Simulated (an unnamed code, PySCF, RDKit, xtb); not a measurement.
# C4H4O3S: ranking a sample of isomers

Which of a sample of isomers of C4H4O3S is the most stable in the gas at 298.15 K, and what are its properties? The sample is small against all isomers, and the most stable one of this formula need not be in it.

Plan: many cheap relaxations first (GFN2-xTB), then density-functional screening, relaxation at B3LYP/def2-SVP, vibrations (at GFN2-xTB) and a final energy. The numbers are computed, not measured.

## Step 1: Drawing up candidates

Isomers were taken from a list of plausible structures; this is a sample, not all of them. That gives 14 candidates.

```csv
label,SMILES,spin
c048,O=CO[C@@H]1OCC1=S,singlet
c053,CSc1coc(=O)o1,singlet
c115,C=C1C(=O)CS1(=O)=O,singlet
c125,O=COCOC=C=S,singlet
c158,CS(=O)(=O)c1cc1=O,singlet
c306,C#C/C=C/S(=O)(=O)O,singlet
c513,C#CC(=C)S(=O)(=O)O,singlet
c557,C[c+]1cc1S(=O)(=O)[O-],singlet
c661,C=C1OS(=O)(=O)C1=C,singlet
c753,O=c1occ(CS)o1,singlet
c771,Cc1oc(=O)sc1O,singlet
c790,C=CC1=CO[S@](=O)O1,singlet
c842,O=S(=O)(O)C=C1C=C1,singlet
c975,O=CCC(=S)OC=O,singlet
```

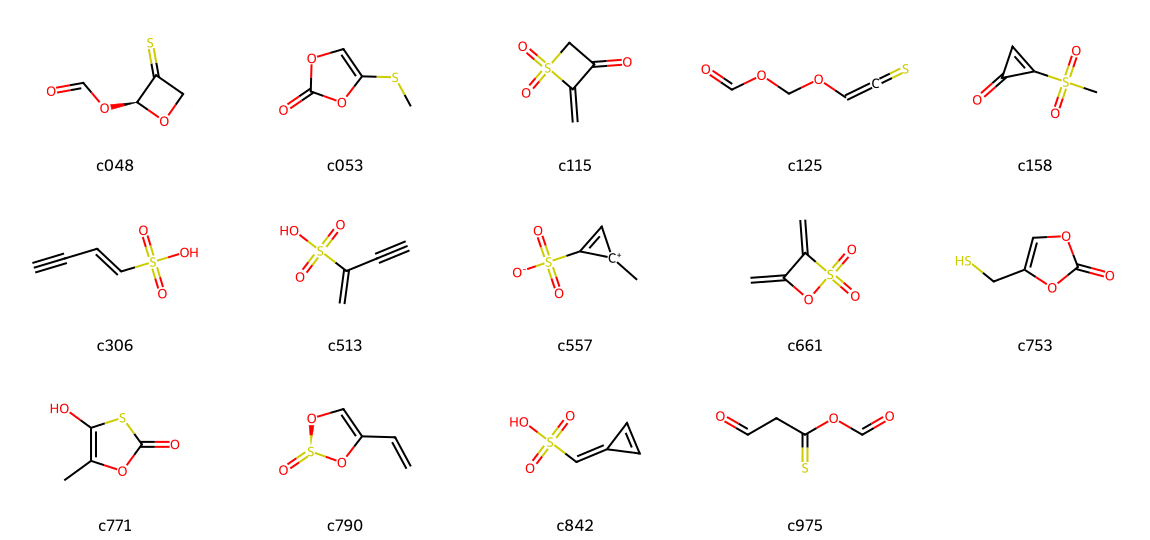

Structural formulas of the candidates.

Candidates are built by distance geometry, with a force field where one applies, in up to four conformers (letters a to d).

## Step 2: First filter: tight binding

All 21 starts are relaxed the same way. One of them, c125c (taken from a list of plausible isomers, embedded by distance geometry and MMFF94), in full:

Input file start.xyz:

```xyz
12
c125c
C     -0.108154    -1.345816     0.055688
C      0.030740     0.755687    -1.048558
C     -1.533233     2.451454    -1.316655
C     -2.287929     3.432581    -0.843171
O     -1.103089    -1.646601    -0.594359
O      0.557708    -0.123224    -0.087196
O     -0.970602     1.561279    -0.429151
S     -3.320036     4.722770    -0.188806
H      0.316721    -1.916613     0.816359
H      0.895807     1.405036    -1.414276
H     -0.385971     0.223131    -1.970368
H     -1.541978     2.172565    -2.372654
```

Launch:

```sh
$ xtb start.xyz --gfn 2 --opt
```

The program printed (excerpt; [...] marks lines left out):

```text
* xtb version 6.7.1
[...]
          :  # basis functions                  42          :
[...]
          :  # electrons                        44          :
[...]
          :  Hamiltonian                  GFN2-xTB          :
[...]
          :  net charge                          0          :
          :  unpaired electrons                  0          :
[...]
   *** convergence criteria satisfied after 13 iterations ***
[...]
   *** GEOMETRY OPTIMIZATION CONVERGED AFTER 68 ITERATIONS ***
[...]
   *** convergence criteria satisfied after 3 iterations ***
[...]
         ::                     SUMMARY                     ::
         :::::::::::::::::::::::::::::::::::::::::::::::::::::
         :: total energy             -25.972812198877 Eh    ::
         :: gradient norm              0.000832223242 Eh/a0 ::
         :: HOMO-LUMO gap              1.551909698003 eV    ::
         ::.................................................::
         :: SCC energy               -26.217914791045 Eh    ::
         :: -> isotropic ES            0.053972823004 Eh    ::
         :: -> anisotropic ES          0.001716024449 Eh    ::
         :: -> anisotropic XC          0.001789968027 Eh    ::
         :: -> dispersion             -0.008491668409 Eh    ::
         :: repulsion energy           0.245102592168 Eh    ::
         :: add. restraining           0.000000000000 Eh    ::
         :: total charge               0.000000000000 e     ::
         :::::::::::::::::::::::::::::::::::::::::::::::::::::
[...]
        22        2.0000           -0.3741205             -10.1803 (HOMO)
        23                         -0.3170888              -8.6284 (LUMO)
[...]
          | TOTAL ENERGY              -25.972812198877 Eh   |
          | GRADIENT NORM               0.000832223242 Eh/α |
          | HOMO-LUMO GAP               1.551909698003 eV   |
           -------------------------------------------------
[...]
```

## Step 3: The minima found

21 of the 21 relaxations converged; 1 ended on a minimum already found. 20 distinct structures remain:

```csv
label,start,SMILES after,spin,energy (kcal/mol),note
c753a,drawn,O=c1occ(CS)o1,singlet,0.0,
c771a,drawn,Cc1oc(=O)sc1O,singlet,1.2,
c753b,drawn,O=c1occ(CS)o1,singlet,2.0,
c053a,drawn,CSc1coc(=O)o1,singlet,3.1,
c790a,drawn,C=CC1=CO[S@](=O)O1,singlet,19.5,
c975a,drawn,O=CCC(=S)OC=O,singlet,39.0,
c975b,drawn,O=CCC(=S)OC=O,singlet,40.5,
c048a,drawn,O=CO[C@@H]1OCC1=S,singlet,45.5,
c661a,drawn,C=C1OS(=O)(=O)C1=C,singlet,50.2,
c125c,drawn,O=COCOC=C=S,singlet,54.2,
c125b,drawn,O=COCOC=C=S,singlet,55.5,
c125a,drawn,O=COCOC=C=S,singlet,60.3,
c115a,drawn,C=C1C(=O)CS1(=O)=O,singlet,62.6,
c513a,drawn,C#CC(=C)S(=O)(=O)O,singlet,71.5,
c513b,drawn,C#CC(=C)S(=O)(=O)O,singlet,72.0,
c306a,drawn,C#C/C=C/S(=O)(=O)O,singlet,73.7,
c842a,drawn,O=S(=O)(O)C=C1C=C1,singlet,88.5,
c158c,drawn,CS(=O)(=O)c1cc1=O,singlet,95.0,
c158b,drawn,CS(=O)(=O)c1cc1=O,singlet,96.8,
c557a,drawn,CC1=C[C@@]12OS2(=O)=O,singlet,98.7,bonds changed
```

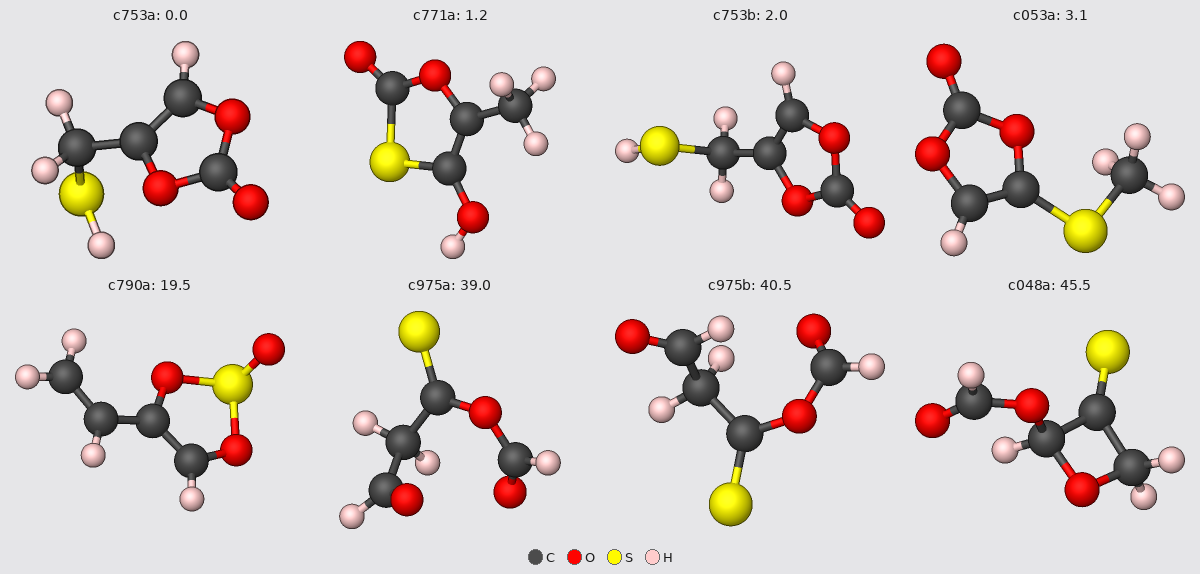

The 8 lowest minima that did not fall apart, with their GFN2-xTB energies in kcal/mol.

## Step 4: Second filter: single points

A choice of the minima (the low ones first, few conformers of a pattern, up to a cap) and the lowest that fell apart get a single point at r2SCAN-D4/def2-SVP on the tight-binding geometry, and one at HF/STO-3G for comparison. The lowest singlets are also tried as triplets at the same geometry (label ending in t). The first, c753a:

Input file input.yaml:

```yaml
crystal:
  periodic: [false, false, false]
  atoms:
    - {symbol: C, position_ang: [-3.276583, 1.403867, -0.074696]}
    - {symbol: C, position_ang: [-2.502490, -0.601841, -0.495531]}
    - {symbol: C, position_ang: [-1.452843, 0.230136, -0.462811]}
    - {symbol: C, position_ang: [-0.008855, 0.044013, -0.695323]}
    - {symbol: O, position_ang: [-4.006456, 2.309267, 0.154849]}
    - {symbol: O, position_ang: [-3.640641, 0.112633, -0.249245]}
    - {symbol: O, position_ang: [-1.929517, 1.494447, -0.204231]}
    - {symbol: S, position_ang: [0.423578, 0.430954, -2.444957]}
    - {symbol: H, position_ang: [-2.593054, -1.653399, -0.663243]}
    - {symbol: H, position_ang: [0.578652, 0.696452, -0.051626]}
    - {symbol: H, position_ang: [0.273318, -0.996213, -0.551056]}
    - {symbol: H, position_ang: [0.056012, 1.709547, -2.391713]}
basis:
  gaussian:
    orbitals: def2-SVP
hamiltonian:
  xc: r2scan
  dispersion: d4
scf:
  lower_state_search: off
```

Launch:

```sh
$ dft run input.yaml --threads 4 --pin off --max-ram 7830MiB --events-out events.jsonl --progress --plain --runs-dir runs
```

The program printed (excerpt; [...] marks lines left out):

```text
Warning: RAYON_NUM_THREADS=4 ignored (pool sized by the plan → 4); use --threads N
Functional definition: r2SCAN
  name "r2SCAN"
[...]
1498 factors; their error is unknown
[...]
mean field -21171.84164569 eV, -778.0508296895 hartree, gradient 4.5e-6 eV, S^2 0.000000; 0 other end points of the search recorded, 0 dependent functions left out
reference -21171.84165379 eV, -778.0508299872 hartree; 34, 34 occupied and 102, 102 virtual orbitals, 1498 factors
Total energy: -21171.92610539 eV, -778.0539335263 hartree
Checks for a lower state left out: stability, starts, cluster_reference, orbital_swaps, neighbouring_geometries, increment
```

It took 1.8 s on 4 threads of Arm Neoverse V1, shared host; peak memory 0.18 GiB.

Relative energies in kcal/mol, each column from its lowest structure that stays in one piece:

```csv
label,SMILES,spin,GFN2-xTB,HF/STO-3G,r2SCAN-D4/def2-SVP
c771a,Cc1oc(=O)sc1O,singlet,1.2,7.4,0.0
c753a,O=c1occ(CS)o1,singlet,0.0,6.7,2.5
c753b,O=c1occ(CS)o1,singlet,2.0,8.4,4.9
c053a,CSc1coc(=O)o1,singlet,3.1,0.0,7.1
c790a,C=CC1=CO[S@](=O)O1,singlet,19.5,165.7,63.1
c753at,O=c1occ(CS)o1,triplet,–,–,88.8
c771at,Cc1oc(=O)sc1O,triplet,–,–,91.1
```

## Step 5: A second chance for lost patterns

Some ordinary bonding patterns rearranged or fell apart under GFN2-xTB. Their starts are relaxed at r2SCAN-D4/def2-SVP instead (label ending in r). The first, c557ar:

Input file input.yaml:

```yaml
crystal:
  periodic: [false, false, false]
  atoms:
    - {symbol: C, position_ang: [-1.157441, -0.909411, 0.048272]}
    - {symbol: C, position_ang: [-0.417557, 0.163552, -0.608247]}
    - {symbol: C, position_ang: [0.106800, 1.296943, 0.015070]}
    - {symbol: C, position_ang: [-0.999054, 1.459321, -0.687547]}
    - {symbol: O, position_ang: [0.205479, 2.316179, -2.795807]}
    - {symbol: O, position_ang: [-0.923962, 3.944688, -1.271025]}
    - {symbol: O, position_ang: [-2.269250, 2.440330, -2.678191]}
    - {symbol: S, position_ang: [-1.026478, 2.664528, -2.000448]}
    - {symbol: H, position_ang: [-1.954958, -1.305318, -0.580712]}
    - {symbol: H, position_ang: [-1.579359, -0.575854, 0.995216]}
    - {symbol: H, position_ang: [-0.430953, -1.734646, 0.281142]}
    - {symbol: H, position_ang: [0.985427, 1.963996, -0.167369]}
basis:
  gaussian:
    orbitals: def2-SVP
hamiltonian:
  xc: {name: r2SCAN}
  dispersion: d4
scf:
  lower_state_search: "off"
relax:
  f_tol: 0.01
```

Launch:

```sh
$ dft run input.yaml --threads 4 --pin off --max-ram 7830MiB --events-out events.jsonl --progress --plain --runs-dir runs
```

The program printed (excerpt; [...] marks lines left out):

```text
Warning: RAYON_NUM_THREADS=4 ignored (pool sized by the plan → 4); use --threads N
[...]
[... 2 set-up lines as earlier in the session ...]
[...]
1498 factors; their error is unknown
[...]
mean field -21163.33472238 eV, -777.7382060238 hartree, gradient 1.2e-6 eV, S^2 0.000000; 0 other end points of the search recorded, 0 dependent functions left out
[...]
reference -21163.33473028 eV, -777.7382063142 hartree; 34, 34 occupied and 102, 102 virtual orbitals, 1498 factors
[...]
Atom 8 at    -1.111009    -1.318993    -1.064508 Å, force    -0.000809    -0.002242     0.000853 eV/Å
Atom 9 at    -2.200550    -0.721337     0.179539 Å, force     0.002720     0.000224    -0.001766 eV/Å
Atom 10 at    -0.656104    -1.531990     0.668870 Å, force     0.000477     0.001861    -0.002471 eV/Å
Atom 11 at     1.424477     1.585181     0.642810 Å, force     0.002738    -0.000663    -0.000224 eV/Å
Dipole moment:     0.655496    -1.397210     1.375237 e Å
Checks for a lower state left out: stability, starts, cluster_reference, orbital_swaps, neighbouring_geometries, increment
```

Run time: 51 s. Hardware: 4 threads of Arm Neoverse V1, shared host; peak memory 0.19 GiB.

Energies at r2SCAN-D4/def2-SVP after that relaxation, from the lowest structure of the screen (which was not relaxed at this level):

```csv
label,SMILES,spin,energy (kcal/mol)
c557ar,C[c+]1cc1S(=O)(=O)[O-],singlet,120.7
```

## Step 6: Refinement at B3LYP/def2-SVP

3 candidates are relaxed at B3LYP/def2-SVP (chosen among the lowest in one piece, one conformer a pattern). The first, c771a:

Input file input.yaml:

```yaml
crystal:
  periodic: [false, false, false]
  atoms:
    - {symbol: C, position_ang: [-1.838041, 0.568298, 0.584802]}
    - {symbol: C, position_ang: [-0.895426, 0.771853, -0.546758]}
    - {symbol: C, position_ang: [0.727122, -0.094180, -1.913368]}
    - {symbol: C, position_ang: [-0.697550, 1.872008, -1.290686]}
    - {symbol: O, position_ang: [-0.102461, -0.297193, -0.904982]}
    - {symbol: O, position_ang: [1.489237, -0.883745, -2.372041]}
    - {symbol: O, position_ang: [-1.339614, 3.044797, -1.147103]}
    - {symbol: S, position_ang: [0.539889, 1.593710, -2.515753]}
    - {symbol: H, position_ang: [-2.535466, -0.234645, 0.352901]}
    - {symbol: H, position_ang: [-1.290413, 0.294101, 1.484707]}
    - {symbol: H, position_ang: [-2.384559, 1.490042, 0.755220]}
    - {symbol: H, position_ang: [-1.026293, 3.681480, -1.799743]}
basis:
  gaussian:
    orbitals: def2-SVP
hamiltonian:
  xc: {name: B3LYP}
scf:
  lower_state_search: "off"
relax:
  f_tol: 0.006
```

Launch:

```sh
$ dft run input.yaml --threads 4 --pin off --max-ram 7830MiB --events-out events.jsonl --progress --plain --runs-dir runs
```

The program printed (excerpt; [...] marks lines left out):

```text
Warning: RAYON_NUM_THREADS=4 ignored (pool sized by the plan → 4); use --threads N
[...]
Functional definition: B3LYP
  name "B3LYP"
[...]
1488 factors; integrals over basis functions are off by at most 2.4e-4 eV
[...]
mean field -21178.25418942 eV, -778.2864863247 hartree, gradient 7.7e-6 eV, S^2 0.000000; 0 other end points of the search recorded, 0 dependent functions left out
[...]
Atom 8 at    -2.558224    -0.199864     0.307639 Å, force    -0.000907    -0.000921    -0.000557 eV/Å
Atom 9 at    -1.319345     0.300276     1.480875 Å, force     0.000104    -0.001565     0.000878 eV/Å
Atom 10 at    -2.383252     1.530991     0.739555 Å, force    -0.000612     0.000388    -0.000933 eV/Å
Atom 11 at    -1.474363     3.504504    -1.834620 Å, force     0.000961    -0.002679     0.004406 eV/Å
Dipole moment:    -0.645229     0.584453     0.116543 e Å
Checks for a lower state left out: stability, starts, cluster_reference, orbital_swaps, neighbouring_geometries, increment
```

Wall time 52 s (4 threads of Arm Neoverse V1, shared host); peak memory 0.35 GiB.

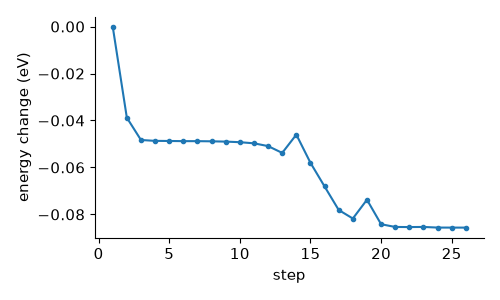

Energy along the run, all evaluated steps.

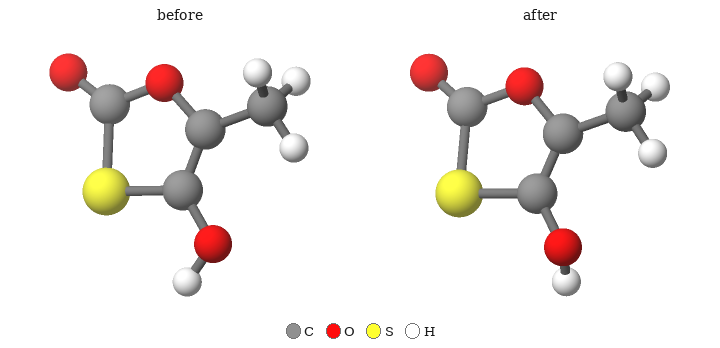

Before and after, at one scale.

After the run. Bond lengths: C1–C2 1.486 Å, C2–C4 1.347 Å, C2–O5 1.382 Å, C3–O5 1.363 Å, C3–O6 1.191 Å, C4–O7 1.352 Å, C3–S8 1.806 Å, C4–S8 1.785 Å, C1–H9 1.102 Å, C1–H10 1.103 Å, C1–H11 1.098 Å, O7–H12 0.969 Å. Some angles: C1–C2–C4 129.5°, C1–C2–O5 116.1°, C4–C2–O5 114.4°, C2–C4–O7 125.8°, C2–C4–S8 111.3°, O7–C4–S8 122.7°, C2–O5–C3 115.6°, O5–C3–O6 123.9°, O5–C3–S8 109.3°, O6–C3–S8 126.8°.

## Step 7: The relaxed candidates

```csv
label,spin,r2SCAN-D4/def2-SVP (kcal/mol),"B3LYP/def2-SVP, relaxed (kcal/mol)",time
c771a,singlet,0.0,0.0,52 s
c753a,singlet,2.5,0.3,20 s
c053a,singlet,7.1,4.1,44 s
```

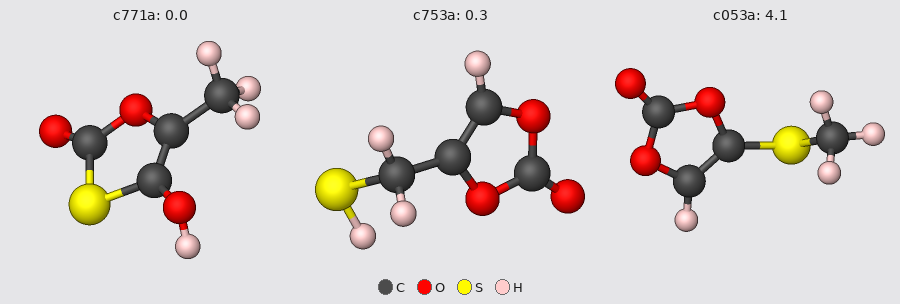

The relaxed structures, with energies at B3LYP/def2-SVP in kcal/mol.

## Step 8: Harmonic analysis of the finalists

The lowest few in one piece go on as finalists. In this search the thermal terms come from GFN2-xTB at its own nearest minimum. The first, c771a:

Input file start.xyz:

```xyz
12
c771a
C     -1.837146     0.597084     0.553446
C     -0.868614     0.797024    -0.556035
C      0.753820    -0.114334    -1.945265
C     -0.582180     1.913798    -1.251706
O     -0.131292    -0.310914    -0.927664
O      1.447640    -0.970941    -2.397329
O     -1.094991     3.143515    -1.019171
S      0.694371     1.615388    -2.462529
H     -2.558224    -0.199864     0.307639
H     -1.319345     0.300276     1.480875
H     -2.383252     1.530991     0.739555
H     -1.474363     3.504504    -1.834620
```

Launch:

```sh
$ xtb start.xyz --gfn 2 --ohess tight
```

The program printed (excerpt; [...] marks lines left out):

```text
[...]
         ::                     SUMMARY                     ::
         :::::::::::::::::::::::::::::::::::::::::::::::::::::
         :: total energy             -26.057276464458 Eh    ::
         :: gradient norm              0.000250836847 Eh/a0 ::
         :: HOMO-LUMO gap              3.790120293073 eV    ::
         ::.................................................::
         :: SCC energy               -26.286955993528 Eh    ::
         :: -> isotropic ES            0.056699366035 Eh    ::
         :: -> anisotropic ES          0.001239181283 Eh    ::
         :: -> anisotropic XC         -0.000332419689 Eh    ::
         :: -> dispersion             -0.009283480962 Eh    ::
         :: repulsion energy           0.229679529070 Eh    ::
         :: add. restraining           0.000000000000 Eh    ::
         :: total charge               0.000000000000 e     ::
         :::::::::::::::::::::::::::::::::::::::::::::::::::::
[...]
          | TOTAL ENERGY              -26.057276464458 Eh   |
          | TOTAL ENTHALPY            -25.971565464495 Eh   |
          | TOTAL FREE ENERGY         -26.013647312955 Eh   |
          | GRADIENT NORM               0.000250607519 Eh/α |
[...]
```

## Step 9: Thermal terms of the finalists

As xtb prints them, at 298.15 K, with its own treatment of low modes:

```csv
label,SMILES,spin,lowest mode (cm⁻¹),zero-point (kcal/mol),G − E (kcal/mol)
c771a,Cc1oc(=O)sc1O,singlet,96,48.1,27.4
c753a,O=c1occ(CS)o1,singlet,43,47.1,26.5
c053a,CSc1coc(=O)o1,singlet,43,48.2,27.4
```

## Step 10: Last filter: a higher level

Single points at CCSD(T)/def2-SVP + MP2/def2-TZVPP - MP2/def2-SVP on the refined geometries decide the order.

c771a, CCSD(T)/def2-SVP:

Input file input.yaml:

```yaml
crystal:
  periodic: [false, false, false]
  atoms:
    - {symbol: C, position_ang: [-1.837146, 0.597084, 0.553446]}
    - {symbol: C, position_ang: [-0.868614, 0.797024, -0.556035]}
    - {symbol: C, position_ang: [0.753820, -0.114334, -1.945265]}
    - {symbol: C, position_ang: [-0.582180, 1.913798, -1.251706]}
    - {symbol: O, position_ang: [-0.131292, -0.310914, -0.927664]}
    - {symbol: O, position_ang: [1.447640, -0.970941, -2.397329]}
    - {symbol: O, position_ang: [-1.094991, 3.143515, -1.019171]}
    - {symbol: S, position_ang: [0.694371, 1.615388, -2.462529]}
    - {symbol: H, position_ang: [-2.558224, -0.199864, 0.307639]}
    - {symbol: H, position_ang: [-1.319345, 0.300276, 1.480875]}
    - {symbol: H, position_ang: [-2.383252, 1.530991, 0.739555]}
    - {symbol: H, position_ang: [-1.474363, 3.504504, -1.834620]}
basis:
  gaussian: {orbitals: def2-SVP}
correlation: {method: ccsd_t, frozen_orbitals: {S: 5, O: 1, C: 1, H: 0}}
```

Launch:

```sh
$ dft run input.yaml --threads 4 --pin off --max-ram 7830MiB --events-out events.jsonl --progress --plain --runs-dir runs
```

The program printed (excerpt; [...] marks lines left out):

```text
Warning: RAYON_NUM_THREADS=4 ignored (pool sized by the plan → 4); use --threads N
Functional definition: HF
  name "HF"
[...]
1340 factors; integrals over basis functions are off by at most 1.5e-3 eV
[...]
mean field -21101.75887625 eV, -775.4753354163 hartree, gradient 3.4e-6 eV, S^2 0.000000; 0 other end points of the search recorded, 0 dependent functions left out
12 core orbitals not correlated: weight in the atoms' cores, before any rotation towards them, 1.000 or more for the frozen orbitals, at most 0.000 for the correlated occupied ones
reference -21101.75887625 eV, -775.4753354163 hartree; 22, 22 occupied and 102, 102 virtual orbitals, 1340 factors
second order -32.60017695 eV of doubles, -0.00000000 eV of singles
cycle   1  -32.48607454 eV  change    1.1e-1 eV  update   1.5e-1
[...]
cycle  10  -33.62374050 eV  change   -5.5e-5 eV  update   2.6e-5
perturbative correction -1.24565140 eV, -0.0457768446 hartree
Total energy: -21136.62826815 eV, -776.7567619334 hartree
```

Run time: 25 s. Hardware: 4 threads of Arm Neoverse V1, shared host; peak memory 1.1 GiB.

## Step 11: c771a at MP2/def2-TZVPP

Changes to input.yaml since step 10:

```diff
@@ -16,3 +16,3 @@
 basis:
-  gaussian: {orbitals: def2-SVP}
-correlation: {method: ccsd_t, frozen_orbitals: {S: 5, O: 1, C: 1, H: 0}}
+  gaussian: {orbitals: def2-TZVPP}
+correlation: {method: mp2, frozen_orbitals: {S: 5, O: 1, C: 1, H: 0}}
```

Launch:

```sh
$ dft run input.yaml --threads 4 --pin off --max-ram 7830MiB --events-out events.jsonl --progress --plain --runs-dir runs
```

The program printed (excerpt; [...] marks lines left out):

```text
Warning: RAYON_NUM_THREADS=4 ignored (pool sized by the plan → 4); use --threads N
[... 2 set-up lines as earlier in the session ...]
[...]
1968 factors; integrals over basis functions are off by at most 9.4e-4 eV
[...]
mean field -21117.83155574 eV, -776.0659954932 hartree, gradient 1.5e-6 eV, S^2 0.000000; 0 other end points of the search recorded, 0 dependent functions left out
12 core orbitals not correlated: weight in the atoms' cores, before any rotation towards them, 1.000 or more for the frozen orbitals, at most 0.000 for the correlated occupied ones
reference -21117.83155574 eV, -776.0659954932 hartree; 22, 22 occupied and 281, 281 virtual orbitals, 1968 factors
second order -40.84080976 eV of doubles, -0.00000000 eV of singles
Total energy: -21158.67236550 eV, -777.5668675688 hartree
```

It took 8.4 s on 4 threads of Arm Neoverse V1, shared host; peak memory 1 GiB.

(Part 1 of 2 ends here.)
